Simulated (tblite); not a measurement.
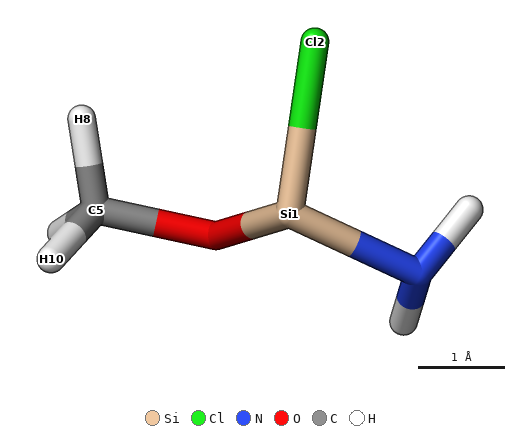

*The input geometry (stick view, seen at a tilt; atoms are numbered from 1 in the order of the input).*

Bond lengths as drawn: Cl–Si 2.04 Å, C–H 1.08 to 1.11 Å, C–O 1.44 Å, H–N 1.00 to 1.04 Å, N–Si 1.71 Å and O–Si 1.65 Å.

## CH₅ClNOSi: geometry relaxation (part 1 of 2)

CH₅ClNOSi, multiplicity 2, SMILES CO[Si](N)Cl, computed with GFN2-xTB geometry optimisation, gas phase (tblite 0.8.0).

Input file:
```
{"job": {"kind": "relax", "xc": "GFN2-xTB", "basis": "xTB"}, "charge": 0, "multiplicity": 2}
Si     0.773610     0.345427     0.688468
Cl     0.658770     2.296648     0.121318
N      2.258545    -0.250119     0.092978
O     -0.312653    -0.446864    -0.264186
C     -1.712476    -0.334464     0.055729
H      2.602780     0.429914    -0.555442
H      2.012785    -1.071747    -0.490722
H     -2.061623     0.683226    -0.077496
H     -2.272208    -0.955687    -0.667325
H     -1.924719    -0.705385     1.045680
```

The first line tells a small driver script what to run in tblite; the rest is the geometry in Å.

Run on 1 CPU thread, shared host.

Launched with:
```bash
OMP_NUM_THREADS=1 python <driver script> task.json out
```

Log:
```
step      E/eV     max force
  0    -489.17837    1.805
  1    -489.26799    0.903
  2    -489.30562    0.606
  3    -489.36044    0.778
  4    -489.40019    0.651
  5    -489.43496    0.697
  6    -489.46501    0.588
  7    -489.49133    0.492
  8    -489.50984    0.358
  9    -489.52007    0.257
 10    -489.52465    0.137
 11    -489.52686    0.125
 12    -489.52882    0.142
 13    -489.53111    0.148
 14    -489.53262    0.087
 15    -489.53325    0.076
 16    -489.53364    0.082
 17    -489.53412    0.070
 18    -489.53520    0.100
 19    -489.53618    0.143
 20    -489.53757    0.195
 21    -489.54007    0.362
 22    -489.54450    0.325
 23    -489.55543    0.347
 24    -489.56873    0.403
 25    -489.31269    4.548
 26    -489.57832    0.186
 27    -489.58047    0.164
 28    -489.58363    0.113
 29    -489.58503    0.099
 30    -489.58714    0.084
 31    -489.58799    0.077
 32    -489.58890    0.085
 33    -489.58967    0.080
 34    -489.59029    0.074
 35    -489.59064    0.060
 36    -489.59089    0.054
 37    -489.59115    0.059
 38    -489.59153    0.078
 39    -489.59213    0.097
 40    -489.59309    0.111
 41    -489.59438    0.107
 42    -489.59553    0.066
 43    -489.59615    0.051
 44    -489.59644    0.043
 45    -489.59667    0.037
 46    -489.59692    0.038
 47    -489.59714    0.039
 48    -489.59730    0.037
 49    -489.59744    0.037
 50    -489.59762    0.047
 51    -489.59796    0.057
 52    -489.59859    0.094
 53    -489.59930    0.102
 54    -489.59988    0.074
 55    -489.60015    0.045
 56    -489.60020    0.042
 57    -489.60027    0.024
 58    -489.60032    0.036
 59    -489.60045    0.038
 60    -489.60063    0.037
 61    -489.60089    0.042
 62    -489.60110    0.048
 63    -489.60126    0.048
 64    -489.60143    0.047
 65    -489.60163    0.051
 66    -489.60179    0.033
 67    -489.60186    0.015
 68    -489.60188    0.011
 69    -489.60189    0.007
```

Trajectory as extended XYZ (Å, eV, eV/Å), 36 frames, from step=0 to step=69:
```
10
Properties=species:S:1:pos:R:3:forces:R:3 step=0 energy=-489.17837
Si    0.7736    0.3454    0.6885   -0.4870   0.1510  -0.0340
Cl    0.6588    2.2966    0.1213   -0.1500   0.5210   0.1760
N     2.2585   -0.2501    0.0930   -0.1430  -1.2040  -0.7930
O    -0.3127   -0.4469   -0.2642   -1.4770   0.1660   1.0240
C    -1.7125   -0.3345    0.0557    0.3510  -0.6590  -1.3470
H     2.6028    0.4299   -0.5554    0.7720   0.2950  -0.2850
H     2.0128   -1.0717   -0.4907    0.6070   0.3380   0.5400
H    -2.0616    0.6832   -0.0775    0.1090   0.2300   0.1880
H    -2.2722   -0.9557   -0.6673    0.3470   0.1230   0.2080
H    -1.9247   -0.7054    1.0457    0.0700   0.0380   0.3230
10
Properties=species:S:1:pos:R:3:forces:R:3 step=2 energy=-489.30562
Si    0.7624    0.3487    0.6841    0.0250   0.0860  -0.2160
Cl    0.6537    2.3136    0.1278   -0.1240   0.3110   0.1850
N     2.2543   -0.2666    0.0726   -0.2350   0.2940  -0.1810
O    -0.3500   -0.4425   -0.2331    0.0410  -0.0230   0.3960
C    -1.7094   -0.3477    0.0299   -0.4840   0.1500   0.3320
H     2.6263    0.4323   -0.5593    0.4950  -0.1300   0.0180
H     2.0300   -1.0749   -0.4829    0.3290  -0.4760  -0.1350
H    -2.0576    0.6869   -0.0716    0.0360  -0.0600   0.0830
H    -2.2645   -0.9570   -0.6672   -0.0230  -0.2680  -0.3050
H    -1.9225   -0.7020    1.0487   -0.0590   0.1150  -0.1770
10
Properties=species:S:1:pos:R:3:forces:R:3 step=4 energy=-489.40019
Si    0.7550    0.3628    0.6630    0.3100   0.3380  -0.0460
Cl    0.6376    2.3564    0.1505   -0.0930   0.0320   0.1510
N     2.2317   -0.2593    0.0327   -0.1640   0.0630  -0.2060
O    -0.3841   -0.4420   -0.1714    0.5250  -0.2390  -0.3010
C    -1.7445   -0.3508    0.0282   -0.2020   0.1210   0.3420
H     2.6915    0.4212   -0.5600    0.2550  -0.2180   0.0440
H     2.0767   -1.1156   -0.4848    0.2660  -0.0230   0.0170
H    -2.0535    0.6883   -0.0597   -0.2990   0.0910  -0.1010
H    -2.2580   -0.9790   -0.6911   -0.0600  -0.0380  -0.1040
H    -1.9297   -0.6908    1.0414   -0.5380  -0.1280   0.2060
10
Properties=species:S:1:pos:R:3:forces:R:3 step=6 energy=-489.46501
Si    0.7650    0.3960    0.6410    0.0570   0.0730  -0.0790
Cl    0.6171    2.3970    0.1804   -0.0620  -0.0440   0.0580
N     2.2062   -0.2507   -0.0201    0.1200  -0.1100  -0.2050
O    -0.3918   -0.4544   -0.1328    0.0070   0.0170  -0.1740
C    -1.7775   -0.3512    0.0397    0.4290  -0.0930  -0.0450
H     2.7660    0.3957   -0.5566    0.1430  -0.1510   0.0270
H     2.1352   -1.1504   -0.4836    0.0840   0.2310   0.1150
H    -2.0702    0.6950   -0.0562   -0.2740  -0.0820  -0.1380
H    -2.2536   -0.9958   -0.7130    0.0470   0.3060   0.3020
H    -1.9736   -0.6902    1.0502   -0.5520  -0.1480   0.1400
10
Properties=species:S:1:pos:R:3:forces:R:3 step=8 energy=-489.50984
Si    0.7782    0.4237    0.6170   -0.0560  -0.2320  -0.0820
Cl    0.5969    2.4249    0.2072   -0.0360  -0.0430  -0.0320
N     2.1938   -0.2441   -0.0719    0.1610   0.0560  -0.0730
O    -0.3912   -0.4616   -0.1154   -0.2300   0.2260   0.1070
C    -1.7802   -0.3536    0.0538    0.1930  -0.0320  -0.0210
H     2.8338    0.3649   -0.5513    0.1390   0.0020   0.0110
H     2.1846   -1.1663   -0.4778   -0.0670   0.0530   0.0510
H    -2.1008    0.6910   -0.0627   -0.0260  -0.2520  -0.0330
H    -2.2484   -0.9896   -0.7111    0.0550   0.2190   0.2770
H    -2.0440   -0.6984    1.0612   -0.1330   0.0040  -0.2050
10
Properties=species:S:1:pos:R:3:forces:R:3 step=10 energy=-489.52465
Si    0.7833    0.4254    0.6034    0.0610  -0.1030   0.0290
Cl    0.5862    2.4338    0.2172   -0.0170  -0.1020  -0.0500
N     2.1954   -0.2380   -0.0982    0.0700   0.0770  -0.0390
O    -0.3983   -0.4545   -0.1036   -0.0390   0.0980   0.0720
C    -1.7770   -0.3543    0.0617   -0.1230   0.0480   0.0380
H     2.8712    0.3521   -0.5485    0.1070   0.0500   0.0170
H     2.2029   -1.1710   -0.4727   -0.0710  -0.0100   0.0170
H    -2.1156    0.6780   -0.0670    0.0040  -0.0230   0.0140
H    -2.2445   -0.9786   -0.6990   -0.0350  -0.0430  -0.0030
H    -2.0807   -0.7018    1.0559    0.0440   0.0090  -0.0940
10
Properties=species:S:1:pos:R:3:forces:R:3 step=12 energy=-489.52882
Si    0.7880    0.4200    0.6019    0.0830   0.0200   0.0740
Cl    0.5822    2.4301    0.2168   -0.0050  -0.1130  -0.0400
N     2.2000   -0.2332   -0.1087    0.0120   0.0160  -0.0410
O    -0.4045   -0.4467   -0.0948    0.0390  -0.0120  -0.0070
C    -1.7827   -0.3527    0.0637   -0.0520   0.0120  -0.0330
H     2.8886    0.3521   -0.5469    0.0640   0.0200   0.0220
H     2.2041   -1.1723   -0.4698   -0.0210   0.0370   0.0040
H    -2.1197    0.6745   -0.0671   -0.0650   0.1260   0.0030
H    -2.2455   -0.9785   -0.6961   -0.0480  -0.0740  -0.0680
H    -2.0877   -0.7024    1.0501   -0.0060  -0.0320   0.0860
10
Properties=species:S:1:pos:R:3:forces:R:3 step=14 energy=-489.53262
Si    0.7985    0.4155    0.6045   -0.0030   0.0290   0.0470
Cl    0.5768    2.4189    0.2142    0.0070  -0.0540  -0.0300
N     2.2060   -0.2256   -0.1250   -0.0600  -0.0050  -0.0160
O    -0.4092   -0.4388   -0.0846    0.0170  -0.0500  -0.0200
C    -1.7920   -0.3500    0.0644    0.0430  -0.0100  -0.0330
H     2.9141    0.3519   -0.5429    0.0160  -0.0160   0.0290
H     2.2056   -1.1715   -0.4666    0.0440   0.0410  -0.0290
H    -2.1296    0.6783   -0.0671   -0.0600   0.0630   0.0040
H    -2.2493   -0.9826   -0.6971    0.0060   0.0040  -0.0260
H    -2.0980   -0.7051    1.0493   -0.0110  -0.0010   0.0740
10
Properties=species:S:1:pos:R:3:forces:R:3 step=16 energy=-489.53364
Si    0.8012    0.4158    0.6070   -0.0340  -0.0350   0.0060
Cl    0.5751    2.4137    0.2124    0.0070  -0.0080  -0.0310
N     2.2052   -0.2226   -0.1325   -0.0810   0.0170   0.0020
O    -0.4090   -0.4390   -0.0823   -0.0200  -0.0130   0.0140
C    -1.7934   -0.3492    0.0645    0.0100   0.0080   0.0150
H     2.9232    0.3496   -0.5393    0.0190   0.0060   0.0330
H     2.2095   -1.1696   -0.4672    0.0400  -0.0050  -0.0370
H    -2.1360    0.6814   -0.0670    0.0020  -0.0420   0.0140
H    -2.2499   -0.9833   -0.6986    0.0300   0.0370   0.0120
H    -2.1030   -0.7058    1.0519    0.0270   0.0340  -0.0270
10
Properties=species:S:1:pos:R:3:forces:R:3 step=18 energy=-489.53520
Si    0.7995    0.4149    0.6101   -0.0140  -0.0590  -0.0250
Cl    0.5731    2.4088    0.2081    0.0040   0.0190  -0.0270
N     2.1965   -0.2178   -0.1465    0.0070   0.0140  -0.0700
O    -0.4109   -0.4421   -0.0764   -0.0150   0.0260   0.0230
C    -1.7945   -0.3480    0.0661   -0.0370   0.0130   0.0390
H     2.9363    0.3446   -0.5294   -0.0350   0.0300   0.0880
H     2.2216   -1.1677   -0.4714   -0.0100  -0.0240  -0.0020
H    -2.1442    0.6816   -0.0651    0.0650  -0.0570   0.0080
H    -2.2468   -0.9805   -0.7002    0.0070   0.0170   0.0200
H    -2.1080   -0.7028    1.0537    0.0290   0.0200  -0.0540
10
Properties=species:S:1:pos:R:3:forces:R:3 step=20 energy=-489.53757
Si    0.7979    0.4074    0.6152    0.0560   0.0010  -0.0530
Cl    0.5695    2.3976    0.1970    0.0070   0.0330  -0.0050
N     2.1826   -0.2080   -0.1786    0.0730  -0.0190  -0.1590
O    -0.4170   -0.4438   -0.0628    0.0190   0.0130  -0.0120
C    -1.7996   -0.3451    0.0698   -0.0130  -0.0160   0.0100
H     2.9610    0.3400   -0.5045   -0.1090   0.0500   0.1540
H     2.2412   -1.1649   -0.4782   -0.0540  -0.0230   0.0420
H    -2.1554    0.6802   -0.0611    0.0980   0.0330  -0.0160
H    -2.2421   -0.9754   -0.7018   -0.0460  -0.0260   0.0100
H    -2.1153   -0.6971    1.0540   -0.0300  -0.0450   0.0290
10
Properties=species:S:1:pos:R:3:forces:R:3 step=22 energy=-489.54450
Si    0.7983    0.3877    0.6227    0.1730   0.1670  -0.1140
Cl    0.5652    2.3745    0.1694    0.0170   0.0150   0.0560
N     2.1561   -0.1894   -0.2526    0.1720  -0.0360  -0.2420
O    -0.4283   -0.4468   -0.0385    0.0800  -0.0700  -0.0730
C    -1.8091   -0.3399    0.0783    0.0930  -0.0800  -0.0840
H     2.9960    0.3390   -0.4384   -0.2440  -0.0070   0.2140
H     2.2735   -1.1599   -0.4910   -0.0940   0.0320   0.0960
H    -2.1667    0.6784   -0.0535    0.0950   0.2400  -0.0510
H    -2.2358   -0.9650   -0.7028   -0.1370  -0.1010  -0.0120
H    -2.1265   -0.6874    1.0555   -0.1550  -0.1600   0.2100
10
Properties=species:S:1:pos:R:3:forces:R:3 step=24 energy=-489.56873
Si    0.8121    0.3709    0.6077    0.0190   0.2550  -0.1910
Cl    0.5653    2.3609    0.1394    0.0260  -0.0600   0.1070
N     2.1288   -0.1729   -0.3651    0.3390   0.0210  -0.0010
O    -0.4328   -0.4569   -0.0196    0.0630  -0.1780  -0.0180
C    -1.8137   -0.3400    0.0912    0.1330  -0.0580  -0.1190
H     2.9990    0.3499   -0.3237   -0.3080  -0.2590   0.0080
H     2.2994   -1.1614   -0.4997   -0.0680   0.2450   0.0750
H    -2.1486    0.6841   -0.0488    0.0300   0.2440  -0.0030
H    -2.2398   -0.9562   -0.6984   -0.1350  -0.1020   0.0170
H    -2.1470   -0.6875    1.0660   -0.1000  -0.1090   0.1250
10
Properties=species:S:1:pos:R:3:forces:R:3 step=26 energy=-489.57832
Si    0.8149    0.3813    0.5932   -0.0670   0.1300  -0.1150
Cl    0.5664    2.3728    0.1482    0.0190  -0.0560   0.0610
N     2.1316   -0.1783   -0.3691   -0.0170   0.0800   0.0180
O    -0.4285   -0.4623   -0.0230    0.0110  -0.1450   0.0220
C    -1.8103   -0.3432    0.0915    0.0590  -0.0120  -0.0720
H     2.9873    0.3506   -0.3187    0.0400  -0.1450  -0.0200
H     2.2961   -1.1649   -0.4949   -0.0070   0.1170   0.0510
H    -2.1367    0.6879   -0.0508    0.0270   0.0930   0.0310
H    -2.2449   -0.9597   -0.6964   -0.0770  -0.0440   0.0490
H    -2.1530   -0.6931    1.0690    0.0110  -0.0190  -0.0240
10
Properties=species:S:1:pos:R:3:forces:R:3 step=28 energy=-489.58363
Si    0.8119    0.3957    0.5798   -0.0520  -0.0620  -0.0200
Cl    0.5646    2.3820    0.1608   -0.0060   0.0190  -0.0060
N     2.1315   -0.1772   -0.3706    0.0320   0.1040  -0.0280
O    -0.4270   -0.4719   -0.0197   -0.0100  -0.0510   0.0180
C    -1.8092   -0.3448    0.0897   -0.0200   0.0200  -0.0040
H     2.9951    0.3383   -0.3252    0.0260  -0.0600   0.0040
H     2.2996   -1.1629   -0.4887   -0.0730   0.0410   0.0490
H    -2.1343    0.6916   -0.0502    0.0730  -0.0450   0.0250
H    -2.2494   -0.9642   -0.6944   -0.0380   0.0080   0.0410
H    -2.1600   -0.6957    1.0675    0.0660   0.0250  -0.0810
10
Properties=species:S:1:pos:R:3:forces:R:3 step=30 energy=-489.58714
Si    0.8078    0.3970    0.5688   -0.0110  -0.0640   0.0530
Cl    0.5648    2.3820    0.1616   -0.0330   0.0490  -0.0280
N     2.1293   -0.1670   -0.3857    0.0320   0.0600  -0.0120
O    -0.4276   -0.4846   -0.0154    0.0090  -0.0360  -0.0530
C    -1.8085   -0.3448    0.0873   -0.0060  -0.0110   0.0360
H     3.0006    0.3308   -0.3126    0.0400   0.0030   0.0030
H     2.2947   -1.1548   -0.4817   -0.0760  -0.0230   0.0120
H    -2.1223    0.6948   -0.0467    0.0440  -0.0420  -0.0110
H    -2.2582   -0.9662   -0.6888   -0.0150   0.0400  -0.0230
H    -2.1577   -0.6961    1.0623    0.0150   0.0230   0.0230
10
Properties=species:S:1:pos:R:3:forces:R:3 step=32 energy=-489.58890
Si    0.8050    0.3911    0.5691    0.0120   0.0270   0.0190
Cl    0.5643    2.3790    0.1564   -0.0430   0.0110  -0.0060
N     2.1292   -0.1582   -0.3918   -0.0480  -0.0120   0.0240
O    -0.4266   -0.4931   -0.0191    0.0170  -0.0310  -0.0570
C    -1.8067   -0.3453    0.0870    0.0180  -0.0380   0.0100
H     3.0034    0.3298   -0.3041    0.0780   0.0260   0.0070
H     2.2840   -1.1488   -0.4783   -0.0320  -0.0290  -0.0200
H    -2.1132    0.6947   -0.0455    0.0230   0.0080  -0.0180
H    -2.2643   -0.9637   -0.6862   -0.0080   0.0310  -0.0410
H    -2.1522   -0.6948    1.0615   -0.0170   0.0070   0.0830
```

Run time: the GFN2-xTB geometry optimisation behind this (10 atoms in its input) took 2 s of wall time on one thread of Arm Neoverse V1. The machine was shared with other jobs.
